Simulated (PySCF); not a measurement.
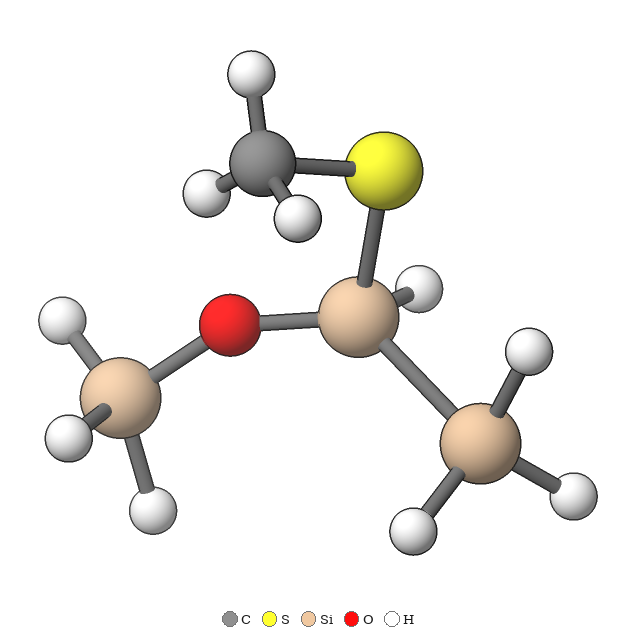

Geometry: a frame of a GFN2-xTB molecular-dynamics simulation, not a minimum. Level of theory: PBE0/pcSseg-1, gas phase (PySCF 2.14.0).

Predict the main results.

The species is CH₁₀OSSi₃ (`CS[Si@@H]([SiH3])O[SiH3]`).
- dipole moment: 3.29 D
- HOMO energy (Kohn–Sham orbital): −6.28 eV
- LUMO energy (Kohn–Sham orbital): −0.98 eV
- HOMO–LUMO gap: 5.30 eV

Time and hardware: the PBE0/pcSseg-1 NMR shielding run behind this (16 atoms in its input) took 60 s of wall time on one thread (processor not recorded).
